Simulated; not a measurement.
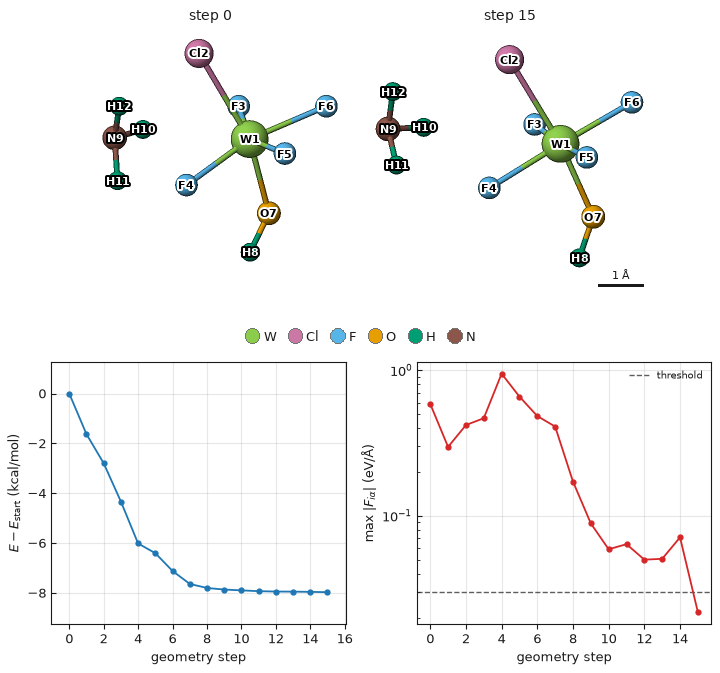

First and last geometry of a relaxation of WNH4OClF4, with the history of the run. The picture is a ball-and-stick view, seen at a tilt.

The run was meant to prepare an end point of a later path (reaction) calculation, from a guessed geometry; whether the relaxed structure still is that end point isn't judged here.

Theory: RKS PBE/def2-SVP.

Input
```yaml
crystal:
  periodic: [false, false, false]
  atoms:
    - { symbol: W, position_ang: [-0.053091, -0.161759, 0.068987] }
    - { symbol: Cl, position_ang: [-0.340685, -0.063882, 2.418704] }
    - { symbol: F, position_ang: [1.743868, -0.629746, 0.391624] }
    - { symbol: F, position_ang: [-0.537893, 1.675842, 0.055734] }
    - { symbol: F, position_ang: [-1.902992, -0.368867, -0.177673] }
    - { symbol: F, position_ang: [-0.188516, -2.013424, -0.183987] }
    - { symbol: O, position_ang: [0.400307, 0.199597, -1.721693] }
    - { symbol: H, position_ang: [0.231139, 1.029298, -2.21234] }
    - { symbol: "N", position_ang: [2.043344, 2.107756, 1.199025] }
    - { symbol: H, position_ang: [2.644941, 1.352997, 0.871098] }
    - { symbol: H, position_ang: [1.575995, 2.610667, 0.446161] }
    - { symbol: H, position_ang: [1.374783, 1.787121, 1.92496] }
basis:
  gaussian: { orbitals: def2-SVP }
hamiltonian:
  xc: pbe
relax:
  f_tol: 0.03
  max_steps: 50
```

Run as
```bash
dft run input.yaml --threads 4 --pin off --max-ram 5120MiB --backend cpu --events-out ev --progress --plain --runs-dir out
```

### Read the history and describe the run.

It converged. The energy falls by 7.97 kcal/mol in 15 geometry steps. Largest force component: 0.59 eV/Å at the start, 0.022 eV/Å at the end. The atom that moves furthest after the best rigid fit is H12 (0.73 Å). By element the largest moves are H 0.73 Å, O 0.65 Å, N 0.63 Å, F 0.42 Å, W 0.31 Å, Cl 0.29 Å. Among the contacts that change: W1–N9 3.290 → 4.183 Å, W1–Cl2 2.369 → 2.317 Å, W1–F4 1.901 → 1.888 Å, N9–H10 1.019 → 1.029 Å. Among the angles between lasting bonds that change: F3–W1–F4 119.0° → 90.8°, F4–W1–F6 159.4° → 178.2°, F3–W1–F5 159.1° → 176.0°. Cost: 50 s on 4 threads of Intel(R) Xeon(R) Platinum 8175M CPU @ 2.50GHz (Skylake/Cascade Lake) (shared host), peak memory 0.26 GiB.

```
step  E − E(0), kcal/mol  largest force component, eV/Å
   0                0.00                         0.5872
   1               -1.63                         0.2974
   2               -2.80                         0.4201
   3               -4.33                         0.4683
   4               -6.02                         0.9474
   5               -6.41                         0.6591
   6               -7.12                         0.4845
   7               -7.64                         0.4104
   8               -7.80                         0.1719
   9               -7.86                         0.0886
  10               -7.90                         0.0589
  11               -7.93                         0.0638
  12               -7.94                         0.0500
  13               -7.95                         0.0506
  14               -7.96                         0.0711
  15               -7.97                         0.0218
```

Limits of the set-up: the start holds two separate molecules, 2.2 Å apart at their closest, whose relative position is a soft coordinate and is computed without a dispersion correction.
